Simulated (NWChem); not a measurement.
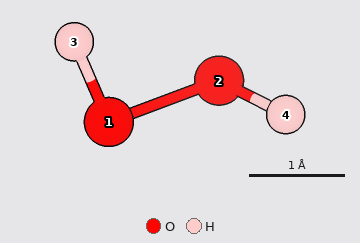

Fig. 1: The structure as given in the input (ball-and-stick view, seen at a tilt; atoms are numbered from 1 in the order of the input). Bond lengths as drawn: H–O 0.96 Å and O–O 1.43 Å.

**H2O2: single-point calculation**

System: H2O2.
Method: SVWN5/6-31G*, RKS (NWChem 7.3.0).

Input file:
```
echo
START h2o2
TITLE "H2O2"
memory total 2200 mb

GEOMETRY units atomic noautosym nocenter noautoz
  O     10.81471364     5.48266241     2.97964456
  O      8.36889781     4.35986273     2.85936350
  H     10.95589508     5.82517527     4.76515229
  H      7.45200269     5.61791010     1.90964384
END

BASIS spherical bse
  * library 6-31G*
END

DFT
  xc slater vwn_5
  grid fine
  convergence energy 1e-08
  maxiter 100
  mulliken
  noprint "final vectors analysis"
END

TASK dft energy
```

Command:
```bash
nwchem h2o2.nw > h2o2.out
```

Log:
```
============================== echo of input deck ==============================
echo
START h2o2
TITLE "H2O2"
memory total 2200 mb

GEOMETRY units atomic noautosym nocenter noautoz
  O     10.81471364     5.48266241     2.97964456
  O      8.36889781     4.35986273     2.85936350
  H     10.95589508     5.82517527     4.76515229
  H      7.45200269     5.61791010     1.90964384
END

BASIS spherical bse
  * library 6-31G*
END

DFT
  xc slater vwn_5
  grid fine
  convergence energy 1e-08
  maxiter 100
  mulliken
  noprint "final vectors analysis"
END

TASK dft energy
================================================================================

             Northwest Computational Chemistry Package (NWChem) 7.3.0
             --------------------------------------------------------

           Job information
           ---------------

    nwchem branch   = 7.3.0
    use scalapack   = T
    input           = h2o2.nw
    prefix          = h2o2.
    data base       = ./h2o2.db
    status          = startup
    nproc           =        1

           Memory information
           ------------------

    heap     =     72089594 doubles =      550.0 Mbytes
    stack    =     72089599 doubles =      550.0 Mbytes
    global   =    144179200 doubles =     1100.0 Mbytes (distinct from heap & stack)
    total    =    288358393 doubles =     2200.0 Mbytes
    verify   = yes
    hardfail = no

           Directory information
           ---------------------

  0 permanent = .
  0 scratch   = .

                                NWChem Input Module
                                -------------------

                                       H2O2
                                       ----

                             Geometry "geometry" -> ""
                             -------------------------

 Output coordinates in a.u. (scale by  1.000000000 to convert to a.u.)

  No.       Tag          Charge          X              Y              Z
 ---- ---------------- ---------- -------------- -------------- --------------
    1 O                    8.0000    10.81471364     5.48266241     2.97964456
    2 O                    8.0000     8.36889781     4.35986273     2.85936350
    3 H                    1.0000    10.95589508     5.82517527     4.76515229
    4 H                    1.0000     7.45200269     5.61791010     1.90964384

      Atomic Mass
      -----------

      O                 15.994910
      H                  1.007825

 Effective nuclear repulsion energy (a.u.)      37.2830678294

            Nuclear Dipole moment (a.u.)
            ----------------------------
        X                 Y               Z
 ---------------- ---------------- ----------------
   171.8767893700    90.1832864900    53.3868606100

            XYZ format geometry
            -------------------
     4
 geometry
 O                     5.72290041     2.90130021     1.57676011
 O                     4.42863032     2.30714017     1.51311011
 H                     5.79761042     3.08255022     2.52161018
 H                     3.94343028     2.97287021     1.01054007

 ==============================================================================
                                internuclear distances
 ------------------------------------------------------------------------------
       center one      |      center two      | atomic units |       a.u.
 ------------------------------------------------------------------------------
    2 O                |   1 O                |     2.69391  |     2.69391
    3 H                |   1 O                |     1.82354  |     1.82354
    4 H                |   2 O                |     1.82355  |     1.82355
 ------------------------------------------------------------------------------
                         number of included internuclear distances:          3
 ==============================================================================

 ==============================================================================
                                 internuclear angles
 ------------------------------------------------------------------------------
        center 1       |       center 2       |       center 3       |  degrees
 ------------------------------------------------------------------------------
    2 O                |   1 O                |   3 H                |   101.09
    1 O                |   2 O                |   4 H                |   101.08
 ------------------------------------------------------------------------------
                            number of included internuclear angles:          2
 ==============================================================================

 Summary of "ao basis" -> "" (spherical)
 ------------------------------------------------------------------------------
       Tag                 Description            Shells   Functions and Types
 ---------------- ------------------------------  ------  ---------------------
 *                           6-31G*                   on all atoms

                                 NWChem DFT Module
                                 -----------------

                                       H2O2

                      Basis "ao basis" -> "ao basis" (spherical)
                      -----
  [basis functions not shown]

 Summary of "ao basis" -> "ao basis" (spherical)
 ------------------------------------------------------------------------------
       Tag                 Description            Shells   Functions and Types
 ---------------- ------------------------------  ------  ---------------------
 O                           6-31G*                  6       14   3s2p1d
 H                           6-31G*                  2        2   2s

 Summary of "ao basis" -> "ao basis" (spherical)
 ------------------------------------------------------------------------------
       Tag                 Description            Shells   Functions and Types
 ---------------- ------------------------------  ------  ---------------------
 O                           6-31G*                  6       14   3s2p1d
 H                           6-31G*                  2        2   2s

  Caching 1-el integrals
  itol2e modified to match energy
  convergence criterion.
  tol_rho modified to match energy
  convergence criterion.

            General Information
            -------------------
          SCF calculation type: DFT
          Wavefunction type:  closed shell.
          No. of atoms     :     4
          No. of electrons :    18
           Alpha electrons :     9
            Beta electrons :     9
          Charge           :     0
          Spin multiplicity:     1
          Use of symmetry is: off; symmetry adaption is: off
          Maximum number of iterations: 100
          AO basis - number of functions:    32
                     number of shells:    16
          Convergence on energy requested:  1.00D-08
          Convergence on density requested:  1.00D-05
          Convergence on gradient requested:  5.00D-04

              XC Information
              --------------
                        Slater Exchange Functional  1.000 local
                      VWN V Correlation Functional  1.000 local

             Grid Information
             ----------------
          Grid used for XC integration:  fine
          Radial quadrature: Mura-Knowles
          Angular quadrature: Lebedev.
          Tag              B.-S. Rad. Rad. Pts. Rad. Cut. Ang. Pts.
          ---              ---------- --------- --------- ---------
          O                   0.60       70           7.0       590
          H                   0.35       60           8.0       590
          Grid pruning is: on
          Number of quadrature shells:   260
          Spatial weights used:  Erf1

          Convergence Information
          -----------------------
          Convergence aids based upon iterative change in
          total energy or number of iterations.
          Levelshifting, if invoked, occurs when the
          HOMO/LUMO gap drops below (HL_TOL):  1.00D-02
          DIIS, if invoked, will attempt to extrapolate
          using up to (NFOCK): 10 stored Fock matrices.

                    Damping( 0%)  Levelshifting(0.5)       DIIS
                  --------------- ------------------- ---------------
          dE  on:    start            ASAP                start
          dE off:    2 iters        100 iters           100 iters

      Screening Tolerance Information
      -------------------------------
          Density screening/tol_rho:  1.00D-11
          AO Gaussian exp screening on grid/accAOfunc:  18
          CD Gaussian exp screening on grid/accCDfunc:  20
          XC Gaussian exp screening on grid/accXCfunc:  20
          Schwarz screening/accCoul:  1.00D-09

      Superposition of Atomic Density Guess
      -------------------------------------

 Sum of atomic energies:        -150.50516955

      Non-variational initial energy
      ------------------------------

 Total energy =    -150.745792
 1-e energy   =    -281.012057
 2-e energy   =      92.983197
 HOMO         =      -0.345832
 LUMO         =       0.027965

   Time after variat. SCF:      0.0

     ---------------------------------------------
      Total Density - Mulliken Population Analysis
     ---------------------------------------------

    Atom       Charge   Shell Charges
 -----------   ------   -------------------------------------------------------
    1 O    8     8.52   2.00  0.94  2.83  0.91  1.81  0.03
    2 O    8     8.52   2.00  0.94  2.83  0.91  1.81  0.03
    3 H    1     0.48   0.38  0.10
    4 H    1     0.48   0.38  0.10
   Time prior to 1st pass:      0.0

 Grid_pts file          = ./h2o2.gridpts.0
 Record size in doubles =  12289        No. of grid_pts per rec  =   3070
 Max. records in memory =     56        Max. recs in file   = *********

           Memory utilization after 1st SCF pass:
           Heap Space remaining (MW):       37.85            37845050
          Stack Space remaining (MW):       72.09            72089268

   convergence    iter        energy       DeltaE   RMS-Dens  Diis-err    time
 ---------------- ----- ----------------- --------- --------- ---------  ------
 d= 0,ls=0.0,diis     1   -150.4125824654 -1.88D+02  1.55D-02  4.36D-01     0.1
 d= 0,ls=0.0,diis     2   -150.4363944871 -2.38D-02  5.46D-03  5.40D-02     0.2
 d= 0,ls=0.0,diis     3   -150.4409808083 -4.59D-03  2.32D-03  1.16D-02     0.2
 d= 0,ls=0.0,diis     4   -150.4419011017 -9.20D-04  7.15D-04  2.14D-03     0.3
 d= 0,ls=0.0,diis     5   -150.4420997359 -1.99D-04  6.63D-05  1.09D-05     0.3
  Resetting Diis
 d= 0,ls=0.0,diis     6   -150.4421009759 -1.24D-06  7.32D-06  5.88D-08     0.4
 d= 0,ls=0.0,diis     7   -150.4421009825 -6.54D-09  2.65D-06  2.51D-09     0.4

         Total DFT energy =     -150.442100982457
      One electron energy =     -282.281321278247
           Coulomb energy =      111.324538405814
    Exchange-Corr. energy =      -16.768385939465
 Nuclear repulsion energy =       37.283067829442

 Numeric. integr. density =       18.000000019523

     Total iterative time =      0.4s

     ---------------------------------------------
      Total Density - Mulliken Population Analysis
     ---------------------------------------------

    Atom       Charge   Shell Charges
 -----------   ------   -------------------------------------------------------
    1 O    8     8.44   2.00  0.92  2.83  0.97  1.67  0.04
    2 O    8     8.44   2.00  0.92  2.83  0.97  1.67  0.04
    3 H    1     0.56   0.47  0.10
    4 H    1     0.56   0.47  0.10

     -------------------------------------------
      Total Density - Lowdin Population Analysis
     -------------------------------------------

    Atom       Charge   Shell Charges
 -----------   ------   -------------------------------------------------------
    1 O    8     8.32   1.99  0.89  2.70  0.75  1.91  0.08
    2 O    8     8.32   1.99  0.89  2.70  0.75  1.91  0.08
    3 H    1     0.68   0.45  0.23
    4 H    1     0.68   0.45  0.23

 center of mass
 --------------
 x =   9.56881579 y =   4.96869860 z =   2.94427440

 moments of inertia (a.u.)
 ------------------
          15.873982309257         -21.739698503513          -7.087239483463
         -21.739698503513          58.868518128122          -2.012449638098
          -7.087239483463          -2.012449638098          65.631082317313

     Multipole analysis of the density
     ---------------------------------

     L   x y z        total         alpha         beta         nuclear
     -   - - -        -----         -----         ----         -------
     0   0 0 0     -0.000000     -9.000000     -9.000000     18.000000

     1   1 0 0     -0.301066    -86.088928    -86.088928    171.876789
     1   0 1 0      0.621182    -44.781052    -44.781052     90.183286
     1   0 0 1      0.324381    -26.531240    -26.531240     53.386861

     2   2 0 0    -13.388305   -842.462070   -842.462070   1671.535834
     2   1 1 0      3.778204   -434.075922   -434.075922    871.930047
     2   1 0 1      4.246834   -255.710067   -255.710067    515.666968
     2   0 2 0     -2.724939   -230.381221   -230.381221    458.037502
     2   0 1 1      3.713260   -132.597668   -132.597668    268.908595
     2   0 0 2     -5.159062    -83.973204    -83.973204    162.787347

 Task  times  cpu:        0.4s     wall:        0.4s
 Total times  cpu:        0.4s     wall:        0.4s
```

Results in brief:

```csv
quantity,value
outcome,converged
total energy,−150.442101 hartree
basis functions,32
dipole moment,1.94 D
hardware,"1 thread of Intel Xeon (Granite Rapids), 16 GiB of memory available, shared host"
wall time,1 s
peak memory,0.11 GiB
```
